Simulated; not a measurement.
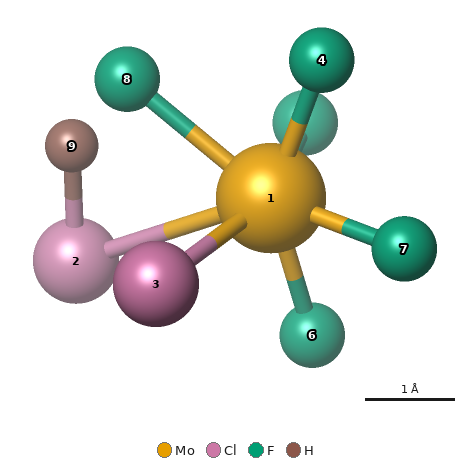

*The input geometry (ball-and-stick view, seen at a tilt; atoms are numbered from 1 in the order of the input). Sticks mark near contacts.*

Bond lengths as drawn: Cl–H 1.48 Å, Cl–Mo 2.27 to 2.77 Å and F–Mo 1.84 to 2.10 Å.

**Molecular dynamics of MoHCl$_{2}$F$_{5}$ (part 1 of 3)**

- system: MoHCl$_{2}$F$_{5}$
- method: RKS PBE-D4/def2-SVP

It belongs to a series of runs on one base structure; here: dynamics from the highest image of the converged band. Figures and captions count atoms from 1; the log counts them from 0 in places.

### Input file
```yaml
crystal:
  periodic: [false, false, false]
  atoms:
    - { symbol: Mo, position_ang: [0.156654, 0.17921, -0.115849] }
    - { symbol: Cl, position_ang: [0.626979, -0.510054, 2.521898] }
    - { symbol: Cl, position_ang: [2.401177, -0.156478, -0.199834] }
    - { symbol: F, position_ang: [-0.046729, 1.771518, -1.032943] }
    - { symbol: F, position_ang: [-1.478189, 0.548824, 0.651408] }
    - { symbol: F, position_ang: [-0.354412, -1.590214, 0.068618] }
    - { symbol: F, position_ang: [0.046048, -0.386658, -1.876418] }
    - { symbol: F, position_ang: [0.750199, 1.705173, 1.197215] }
    - { symbol: H, position_ang: [0.807972, 0.907182, 2.138206] }
basis:
  gaussian: { orbitals: def2-SVP }
hamiltonian:
  xc: pbe
  dispersion: d4
md:
  timestep: 0.5
  n_steps: 200
  ensemble: nve
  temperature: 100.0
  initial_velocities: maxwell_boltzmann
  seed: 8063
```

Hardware: 4 threads of Arm Neoverse V2, 24 GiB of memory available, shared host.

Run as:
```bash
dft run input.yaml --threads 4 --pin off --max-ram 5120MiB --backend cpu --events-out ev --progress --plain --runs-dir out
```

### The program's output
```
Engine: dft, aarch64-unknown-linux-gnu
Functional definition: PBE
  parameter kappa = 0.804
  parameter beta = 0.06672455060314922
  exchange = pbe_x(kappa = kappa, mu = beta*pi^2/3)
  correlation = pbe_c(beta = beta)
1491 factors; their error is unknown
mean field evaluation 1: about -40454.6009 eV, gradient 8.3e1 eV
mean field evaluation 2: about -40151.2693 eV, gradient 3.6e2 eV
mean field evaluation 4: about -40461.7489 eV, gradient 5.4e1 eV
mean field evaluation 8: about -40467.1918 eV, gradient 2.2e0 eV
mean field evaluation 16: about -40467.1240 eV, gradient 1.1e-2 eV
mean field -40467.12396739 eV, -1487.1393761996 hartree, gradient 2.1e-5 eV, S^2 0.000000; 0 other end points of the search recorded, 0 dependent functions left out
the calculation of the forces begins
reference -40467.12404197 eV, -1487.1393789406 hartree; 47, 47 occupied and 95, 95 virtual orbitals, 1491 factors
md step     0: t =     0.00 fs  T =   100.0 K  F+E_penalty+E_count = -40467.43400365 eV  E_kin = 0.090482 eV  conserved = -40467.34352165 eV  (35 SCF iters)
these checks for a lower state are left out or cut short: starts, cluster_reference, orbital_swaps, neighbouring_geometries, increment
1491 factors; their error is unknown
mean field -40467.12369986 eV, -1487.1393663681 hartree, gradient 2.5e-5 eV, S^2 0.000000; 0 other end points of the search recorded, 0 dependent functions left out
the calculation of the forces begins
reference -40467.12377442 eV, -1487.1393691083 hartree; 47, 47 occupied and 95, 95 virtual orbitals, 1491 factors
md step     1: t =     0.50 fs  T =    99.7 K  F+E_penalty+E_count = -40467.43375406 eV  E_kin = 0.090234 eV  conserved = -40467.34352000 eV  (38 SCF iters, 3 dispersion substeps)
[... from here on the SCF iterations and repeated set-up lines of each step are left out, up to the last step ...]
md step     2: t =     1.00 fs  T =    98.7 K  F+E_penalty+E_count = -40467.43280159 eV  E_kin = 0.089285 eV  conserved = -40467.34351626 eV  (38 SCF iters, 3 dispersion substeps)
md step     3: t =     1.50 fs  T =    96.9 K  F+E_penalty+E_count = -40467.43120316 eV  E_kin = 0.087692 eV  conserved = -40467.34351068 eV  (38 SCF iters, 3 dispersion substeps)
md step     4: t =     2.00 fs  T =    94.5 K  F+E_penalty+E_count = -40467.42904500 eV  E_kin = 0.085541 eV  conserved = -40467.34350369 eV  (37 SCF iters, 3 dispersion substeps)
md step     5: t =     2.50 fs  T =    91.7 K  F+E_penalty+E_count = -40467.42643612 eV  E_kin = 0.082941 eV  conserved = -40467.34349552 eV  (38 SCF iters, 3 dispersion substeps)
md step     6: t =     3.00 fs  T =    88.4 K  F+E_penalty+E_count = -40467.42350183 eV  E_kin = 0.080015 eV  conserved = -40467.34348707 eV  (38 SCF iters, 3 dispersion substeps)
md step     7: t =     3.50 fs  T =    85.0 K  F+E_penalty+E_count = -40467.42037475 eV  E_kin = 0.076896 eV  conserved = -40467.34347869 eV  (37 SCF iters, 3 dispersion substeps)
md step     8: t =     4.00 fs  T =    81.5 K  F+E_penalty+E_count = -40467.41718754 eV  E_kin = 0.073717 eV  conserved = -40467.34347086 eV  (38 SCF iters, 3 dispersion substeps)
md step     9: t =     4.50 fs  T =    78.0 K  F+E_penalty+E_count = -40467.41406574 eV  E_kin = 0.070601 eV  conserved = -40467.34346446 eV  (38 SCF iters, 3 dispersion substeps)
md step    10: t =     5.00 fs  T =    74.8 K  F+E_penalty+E_count = -40467.41111906 eV  E_kin = 0.067660 eV  conserved = -40467.34345877 eV  (38 SCF iters, 3 dispersion substeps)
md step    11: t =     5.50 fs  T =    71.8 K  F+E_penalty+E_count = -40467.40843893 eV  E_kin = 0.064984 eV  conserved = -40467.34345462 eV  (38 SCF iters, 3 dispersion substeps)
md step    12: t =     6.00 fs  T =    69.2 K  F+E_penalty+E_count = -40467.40609223 eV  E_kin = 0.062640 eV  conserved = -40467.34345213 eV  (37 SCF iters, 3 dispersion substeps)
md step    13: t =     6.50 fs  T =    67.0 K  F+E_penalty+E_count = -40467.40411947 eV  E_kin = 0.060668 eV  conserved = -40467.34345135 eV  (38 SCF iters, 3 dispersion substeps)
md step    14: t =     7.00 fs  T =    65.3 K  F+E_penalty+E_count = -40467.40253411 eV  E_kin = 0.059082 eV  conserved = -40467.34345220 eV  (37 SCF iters, 3 dispersion substeps)
md step    15: t =     7.50 fs  T =    64.0 K  F+E_penalty+E_count = -40467.40132378 eV  E_kin = 0.057869 eV  conserved = -40467.34345448 eV  (38 SCF iters, 3 dispersion substeps)
md step    16: t =     8.00 fs  T =    63.0 K  F+E_penalty+E_count = -40467.40045320 eV  E_kin = 0.056995 eV  conserved = -40467.34345795 eV  (38 SCF iters, 3 dispersion substeps)
md step    17: t =     8.50 fs  T =    62.3 K  F+E_penalty+E_count = -40467.39986847 eV  E_kin = 0.056406 eV  conserved = -40467.34346220 eV  (38 SCF iters, 3 dispersion substeps)
md step    18: t =     9.00 fs  T =    61.9 K  F+E_penalty+E_count = -40467.39950282 eV  E_kin = 0.056036 eV  conserved = -40467.34346693 eV  (38 SCF iters, 3 dispersion substeps)
md step    19: t =     9.50 fs  T =    61.7 K  F+E_penalty+E_count = -40467.39928275 eV  E_kin = 0.055811 eV  conserved = -40467.34347173 eV  (36 SCF iters, 3 dispersion substeps)
md step    20: t =    10.00 fs  T =    61.5 K  F+E_penalty+E_count = -40467.39913445 eV  E_kin = 0.055658 eV  conserved = -40467.34347602 eV  (37 SCF iters, 3 dispersion substeps)
md step    21: t =    10.50 fs  T =    61.4 K  F+E_penalty+E_count = -40467.39898987 eV  E_kin = 0.055511 eV  conserved = -40467.34347886 eV  (35 SCF iters, 3 dispersion substeps)
md step    22: t =    11.00 fs  T =    61.1 K  F+E_penalty+E_count = -40467.39879480 eV  E_kin = 0.055313 eV  conserved = -40467.34348135 eV  (37 SCF iters, 3 dispersion substeps)
md step    23: t =    11.50 fs  T =    60.8 K  F+E_penalty+E_count = -40467.39850915 eV  E_kin = 0.055027 eV  conserved = -40467.34348263 eV  (37 SCF iters, 3 dispersion substeps)
md step    24: t =    12.00 fs  T =    60.4 K  F+E_penalty+E_count = -40467.39811248 eV  E_kin = 0.054630 eV  conserved = -40467.34348265 eV  (37 SCF iters, 3 dispersion substeps)
md step    25: t =    12.50 fs  T =    59.8 K  F+E_penalty+E_count = -40467.39760432 eV  E_kin = 0.054123 eV  conserved = -40467.34348143 eV  (38 SCF iters, 3 dispersion substeps)
md step    26: t =    13.00 fs  T =    59.2 K  F+E_penalty+E_count = -40467.39700356 eV  E_kin = 0.053524 eV  conserved = -40467.34347916 eV  (38 SCF iters, 3 dispersion substeps)
md step    27: t =    13.50 fs  T =    58.4 K  F+E_penalty+E_count = -40467.39634593 eV  E_kin = 0.052870 eV  conserved = -40467.34347601 eV  (38 SCF iters, 3 dispersion substeps)
md step    28: t =    14.00 fs  T =    57.7 K  F+E_penalty+E_count = -40467.39568048 eV  E_kin = 0.052208 eV  conserved = -40467.34347242 eV  (37 SCF iters, 3 dispersion substeps)
md step    29: t =    14.50 fs  T =    57.0 K  F+E_penalty+E_count = -40467.39506449 eV  E_kin = 0.051596 eV  conserved = -40467.34346857 eV  (37 SCF iters, 3 dispersion substeps)
md step    30: t =    15.00 fs  T =    56.5 K  F+E_penalty+E_count = -40467.39455861 eV  E_kin = 0.051094 eV  conserved = -40467.34346486 eV  (38 SCF iters, 3 dispersion substeps)
md step    31: t =    15.50 fs  T =    56.1 K  F+E_penalty+E_count = -40467.39422140 eV  E_kin = 0.050760 eV  conserved = -40467.34346159 eV  (38 SCF iters, 3 dispersion substeps)
md step    32: t =    16.00 fs  T =    56.0 K  F+E_penalty+E_count = -40467.39410445 eV  E_kin = 0.050645 eV  conserved = -40467.34345903 eV  (38 SCF iters, 3 dispersion substeps)
md step    33: t =    16.50 fs  T =    56.1 K  F+E_penalty+E_count = -40467.39424824 eV  E_kin = 0.050791 eV  conserved = -40467.34345737 eV  (37 SCF iters, 3 dispersion substeps)
md step    34: t =    17.00 fs  T =    56.6 K  F+E_penalty+E_count = -40467.39467888 eV  E_kin = 0.051222 eV  conserved = -40467.34345675 eV  (37 SCF iters, 3 dispersion substeps)
md step    35: t =    17.50 fs  T =    57.4 K  F+E_penalty+E_count = -40467.39540540 eV  E_kin = 0.051949 eV  conserved = -40467.34345672 eV  (38 SCF iters, 3 dispersion substeps)
md step    36: t =    18.00 fs  T =    58.5 K  F+E_penalty+E_count = -40467.39642075 eV  E_kin = 0.052962 eV  conserved = -40467.34345832 eV  (37 SCF iters, 3 dispersion substeps)
md step    37: t =    18.50 fs  T =    59.9 K  F+E_penalty+E_count = -40467.39769869 eV  E_kin = 0.054238 eV  conserved = -40467.34346095 eV  (37 SCF iters, 3 dispersion substeps)
md step    38: t =    19.00 fs  T =    61.6 K  F+E_penalty+E_count = -40467.39919673 eV  E_kin = 0.055732 eV  conserved = -40467.34346452 eV  (37 SCF iters, 3 dispersion substeps)
md step    39: t =    19.50 fs  T =    63.4 K  F+E_penalty+E_count = -40467.40085744 eV  E_kin = 0.057389 eV  conserved = -40467.34346887 eV  (39 SCF iters, 3 dispersion substeps)
md step    40: t =    20.00 fs  T =    65.4 K  F+E_penalty+E_count = -40467.40261099 eV  E_kin = 0.059137 eV  conserved = -40467.34347373 eV  (38 SCF iters, 3 dispersion substeps)
md step    41: t =    20.50 fs  T =    67.3 K  F+E_penalty+E_count = -40467.40437864 eV  E_kin = 0.060900 eV  conserved = -40467.34347898 eV  (38 SCF iters, 3 dispersion substeps)
md step    42: t =    21.00 fs  T =    69.2 K  F+E_penalty+E_count = -40467.40607634 eV  E_kin = 0.062592 eV  conserved = -40467.34348429 eV  (38 SCF iters, 3 dispersion substeps)
md step    43: t =    21.50 fs  T =    70.9 K  F+E_penalty+E_count = -40467.40761929 eV  E_kin = 0.064130 eV  conserved = -40467.34348935 eV  (38 SCF iters, 3 dispersion substeps)
md step    44: t =    22.00 fs  T =    72.3 K  F+E_penalty+E_count = -40467.40892662 eV  E_kin = 0.065433 eV  conserved = -40467.34349382 eV  (38 SCF iters, 3 dispersion substeps)
md step    45: t =    22.50 fs  T =    73.4 K  F+E_penalty+E_count = -40467.40992649 eV  E_kin = 0.066429 eV  conserved = -40467.34349749 eV  (38 SCF iters, 3 dispersion substeps)
md step    46: t =    23.00 fs  T =    74.1 K  F+E_penalty+E_count = -40467.41056044 eV  E_kin = 0.067060 eV  conserved = -40467.34350004 eV  (38 SCF iters, 3 dispersion substeps)
md step    47: t =    23.50 fs  T =    74.4 K  F+E_penalty+E_count = -40467.41078800 eV  E_kin = 0.067287 eV  conserved = -40467.34350124 eV  (38 SCF iters, 3 dispersion substeps)
md step    48: t =    24.00 fs  T =    74.1 K  F+E_penalty+E_count = -40467.41059009 eV  E_kin = 0.067089 eV  conserved = -40467.34350089 eV  (38 SCF iters, 3 dispersion substeps)
md step    49: t =    24.50 fs  T =    73.5 K  F+E_penalty+E_count = -40467.40997142 eV  E_kin = 0.066473 eV  conserved = -40467.34349886 eV  (38 SCF iters, 3 dispersion substeps)
md step    50: t =    25.00 fs  T =    72.4 K  F+E_penalty+E_count = -40467.40896179 eV  E_kin = 0.065466 eV  conserved = -40467.34349544 eV  (38 SCF iters, 3 dispersion substeps)
md step    51: t =    25.50 fs  T =    70.9 K  F+E_penalty+E_count = -40467.40761516 eV  E_kin = 0.064124 eV  conserved = -40467.34349119 eV  (38 SCF iters, 3 dispersion substeps)
md step    52: t =    26.00 fs  T =    69.1 K  F+E_penalty+E_count = -40467.40600538 eV  E_kin = 0.062520 eV  conserved = -40467.34348529 eV  (38 SCF iters, 3 dispersion substeps)
md step    53: t =    26.50 fs  T =    67.1 K  F+E_penalty+E_count = -40467.40422492 eV  E_kin = 0.060746 eV  conserved = -40467.34347871 eV  (38 SCF iters, 3 dispersion substeps)
md step    54: t =    27.00 fs  T =    65.1 K  F+E_penalty+E_count = -40467.40237632 eV  E_kin = 0.058904 eV  conserved = -40467.34347191 eV  (38 SCF iters, 3 dispersion substeps)
md step    55: t =    27.50 fs  T =    63.1 K  F+E_penalty+E_count = -40467.40056513 eV  E_kin = 0.057100 eV  conserved = -40467.34346559 eV  (38 SCF iters, 3 dispersion substeps)
md step    56: t =    28.00 fs  T =    61.3 K  F+E_penalty+E_count = -40467.39889112 eV  E_kin = 0.055430 eV  conserved = -40467.34346074 eV  (38 SCF iters, 3 dispersion substeps)
md step    57: t =    28.50 fs  T =    59.7 K  F+E_penalty+E_count = -40467.39743715 eV  E_kin = 0.053980 eV  conserved = -40467.34345702 eV  (37 SCF iters, 3 dispersion substeps)
md step    58: t =    29.00 fs  T =    58.4 K  F+E_penalty+E_count = -40467.39626244 eV  E_kin = 0.052807 eV  conserved = -40467.34345547 eV  (37 SCF iters, 3 dispersion substeps)
md step    59: t =    29.50 fs  T =    57.4 K  F+E_penalty+E_count = -40467.39539219 eV  E_kin = 0.051936 eV  conserved = -40467.34345658 eV  (37 SCF iters, 3 dispersion substeps)
md step    60: t =    30.00 fs  T =    56.8 K  F+E_penalty+E_count = -40467.39481152 eV  E_kin = 0.051351 eV  conserved = -40467.34346062 eV  (65 SCF iters, 3 dispersion substeps)
md step    61: t =    30.50 fs  T =    56.4 K  F+E_penalty+E_count = -40467.39446283 eV  E_kin = 0.050995 eV  conserved = -40467.34346804 eV  (37 SCF iters, 3 dispersion substeps)
md step    62: t =    31.00 fs  T =    56.1 K  F+E_penalty+E_count = -40467.39424565 eV  E_kin = 0.050768 eV  conserved = -40467.34347732 eV  (37 SCF iters, 3 dispersion substeps)
md step    63: t =    31.50 fs  T =    55.9 K  F+E_penalty+E_count = -40467.39402817 eV  E_kin = 0.050540 eV  conserved = -40467.34348797 eV  (37 SCF iters, 3 dispersion substeps)
md step    64: t =    32.00 fs  T =    55.4 K  F+E_penalty+E_count = -40467.39366122 eV  E_kin = 0.050163 eV  conserved = -40467.34349806 eV  (36 SCF iters, 3 dispersion substeps)
md step    65: t =    32.50 fs  T =    54.7 K  F+E_penalty+E_count = -40467.39300488 eV  E_kin = 0.049499 eV  conserved = -40467.34350621 eV  (36 SCF iters, 3 dispersion substeps)
md step    66: t =    33.00 fs  T =    53.5 K  F+E_penalty+E_count = -40467.39195813 eV  E_kin = 0.048448 eV  conserved = -40467.34350981 eV  (37 SCF iters, 3 dispersion substeps)
md step    67: t =    33.50 fs  T =    51.9 K  F+E_penalty+E_count = -40467.39049442 eV  E_kin = 0.046988 eV  conserved = -40467.34350677 eV  (37 SCF iters, 3 dispersion substeps)
md step    68: t =    34.00 fs  T =    49.9 K  F+E_penalty+E_count = -40467.38869026 eV  E_kin = 0.045194 eV  conserved = -40467.34349612 eV  (38 SCF iters, 3 dispersion substeps)
md step    69: t =    34.50 fs  T =    47.8 K  F+E_penalty+E_count = -40467.38673841 eV  E_kin = 0.043260 eV  conserved = -40467.34347870 eV  (37 SCF iters, 3 dispersion substeps)
md step    70: t =    35.00 fs  T =    45.8 K  F+E_penalty+E_count = -40467.38493377 eV  E_kin = 0.041477 eV  conserved = -40467.34345696 eV  (38 SCF iters, 3 dispersion substeps)
md step    71: t =    35.50 fs  T =    44.4 K  F+E_penalty+E_count = -40467.38362952 eV  E_kin = 0.040194 eV  conserved = -40467.34343570 eV  (38 SCF iters, 3 dispersion substeps)
md step    72: t =    36.00 fs  T =    43.9 K  F+E_penalty+E_count = -40467.38316443 eV  E_kin = 0.039744 eV  conserved = -40467.34342030 eV  (29 SCF iters, 3 dispersion substeps)
md step    73: t =    36.50 fs  T =    44.6 K  F+E_penalty+E_count = -40467.38378119 eV  E_kin = 0.040366 eV  conserved = -40467.34341517 eV  (28 SCF iters, 3 dispersion substeps)
md step    74: t =    37.00 fs  T =    46.6 K  F+E_penalty+E_count = -40467.38555988 eV  E_kin = 0.042138 eV  conserved = -40467.34342216 eV  (28 SCF iters, 3 dispersion substeps)
md step    75: t =    37.50 fs  T =    49.7 K  F+E_penalty+E_count = -40467.38839012 eV  E_kin = 0.044950 eV  conserved = -40467.34343988 eV  (29 SCF iters, 3 dispersion substeps)
md step    76: t =    38.00 fs  T =    53.6 K  F+E_penalty+E_count = -40467.39199250 eV  E_kin = 0.048528 eV  conserved = -40467.34346420 eV  (38 SCF iters, 3 dispersion substeps)
md step    77: t =    38.50 fs  T =    58.0 K  F+E_penalty+E_count = -40467.39598155 eV  E_kin = 0.052492 eV  conserved = -40467.34348969 eV  (38 SCF iters, 3 dispersion substeps)
md step    78: t =    39.00 fs  T =    62.4 K  F+E_penalty+E_count = -40467.39994867 eV  E_kin = 0.056437 eV  conserved = -40467.34351141 eV  (38 SCF iters, 3 dispersion substeps)
md step    79: t =    39.50 fs  T =    66.3 K  F+E_penalty+E_count = -40467.40353913 eV  E_kin = 0.060013 eV  conserved = -40467.34352616 eV  (38 SCF iters, 3 dispersion substeps)
md step    80: t =    40.00 fs  T =    69.6 K  F+E_penalty+E_count = -40467.40650400 eV  E_kin = 0.062971 eV  conserved = -40467.34353260 eV  (38 SCF iters, 3 dispersion substeps)
md step    81: t =    40.50 fs  T =    72.0 K  F+E_penalty+E_count = -40467.40872146 eV  E_kin = 0.065190 eV  conserved = -40467.34353158 eV  (38 SCF iters, 3 dispersion substeps)
md step    82: t =    41.00 fs  T =    73.7 K  F+E_penalty+E_count = -40467.41018865 eV  E_kin = 0.066664 eV  conserved = -40467.34352450 eV  (38 SCF iters, 3 dispersion substeps)
md step    83: t =    41.50 fs  T =    74.6 K  F+E_penalty+E_count = -40467.41099768 eV  E_kin = 0.067484 eV  conserved = -40467.34351385 eV  (38 SCF iters, 3 dispersion substeps)
md step    84: t =    42.00 fs  T =    74.9 K  F+E_penalty+E_count = -40467.41130192 eV  E_kin = 0.067800 eV  conserved = -40467.34350159 eV  (37 SCF iters, 3 dispersion substeps)
md step    85: t =    42.50 fs  T =    74.9 K  F+E_penalty+E_count = -40467.41128450 eV  E_kin = 0.067795 eV  conserved = -40467.34348940 eV  (38 SCF iters, 3 dispersion substeps)
md step    86: t =    43.00 fs  T =    74.8 K  F+E_penalty+E_count = -40467.41113152 eV  E_kin = 0.067653 eV  conserved = -40467.34347833 eV  (38 SCF iters, 3 dispersion substeps)
md step    87: t =    43.50 fs  T =    74.6 K  F+E_penalty+E_count = -40467.41101336 eV  E_kin = 0.067544 eV  conserved = -40467.34346960 eV  (38 SCF iters, 3 dispersion substeps)
md step    88: t =    44.00 fs  T =    74.7 K  F+E_penalty+E_count = -40467.41107044 eV  E_kin = 0.067607 eV  conserved = -40467.34346301 eV  (38 SCF iters, 3 dispersion substeps)
md step    89: t =    44.50 fs  T =    75.1 K  F+E_penalty+E_count = -40467.41140804 eV  E_kin = 0.067949 eV  conserved = -40467.34345890 eV  (38 SCF iters, 3 dispersion substeps)
md step    90: t =    45.00 fs  T =    75.9 K  F+E_penalty+E_count = -40467.41209229 eV  E_kin = 0.068635 eV  conserved = -40467.34345726 eV  (38 SCF iters, 3 dispersion substeps)
md step    91: t =    45.50 fs  T =    77.0 K  F+E_penalty+E_count = -40467.41314931 eV  E_kin = 0.069692 eV  conserved = -40467.34345759 eV  (38 SCF iters, 3 dispersion substeps)
md step    92: t =    46.00 fs  T =    78.6 K  F+E_penalty+E_count = -40467.41456736 eV  E_kin = 0.071107 eV  conserved = -40467.34346013 eV  (38 SCF iters, 3 dispersion substeps)
md step    93: t =    46.50 fs  T =    80.5 K  F+E_penalty+E_count = -40467.41629785 eV  E_kin = 0.072832 eV  conserved = -40467.34346544 eV  (38 SCF iters, 3 dispersion substeps)
md step    94: t =    47.00 fs  T =    82.6 K  F+E_penalty+E_count = -40467.41825590 eV  E_kin = 0.074783 eV  conserved = -40467.34347284 eV  (38 SCF iters, 3 dispersion substeps)
md step    95: t =    47.50 fs  T =    84.9 K  F+E_penalty+E_count = -40467.42032475 eV  E_kin = 0.076843 eV  conserved = -40467.34348206 eV  (38 SCF iters, 3 dispersion substeps)
md step    96: t =    48.00 fs  T =    87.2 K  F+E_penalty+E_count = -40467.42235956 eV  E_kin = 0.078867 eV  conserved = -40467.34349288 eV  (68 SCF iters, 3 dispersion substeps)
md step    97: t =    48.50 fs  T =    89.2 K  F+E_penalty+E_count = -40467.42419344 eV  E_kin = 0.080689 eV  conserved = -40467.34350451 eV  (38 SCF iters, 3 dispersion substeps)
md step    98: t =    49.00 fs  T =    90.8 K  F+E_penalty+E_count = -40467.42564880 eV  E_kin = 0.082132 eV  conserved = -40467.34351633 eV  (36 SCF iters, 3 dispersion substeps)
md step    99: t =    49.50 fs  T =    91.8 K  F+E_penalty+E_count = -40467.42655215 eV  E_kin = 0.083025 eV  conserved = -40467.34352683 eV  (37 SCF iters, 3 dispersion substeps)
md step   100: t =    50.00 fs  T =    92.0 K  F+E_penalty+E_count = -40467.42675693 eV  E_kin = 0.083223 eV  conserved = -40467.34353415 eV  (37 SCF iters, 3 dispersion substeps)
md step   101: t =    50.50 fs  T =    91.3 K  F+E_penalty+E_count = -40467.42617168 eV  E_kin = 0.082635 eV  conserved = -40467.34353628 eV  (37 SCF iters, 3 dispersion substeps)
```

Timing: the PBE-D4/def2-SVP dynamics run behind this (9 atoms in its input) took 6.7 min of wall time on 4 threads of Arm Neoverse V2. The machine was shared, so the time is rough. The program was a development build.
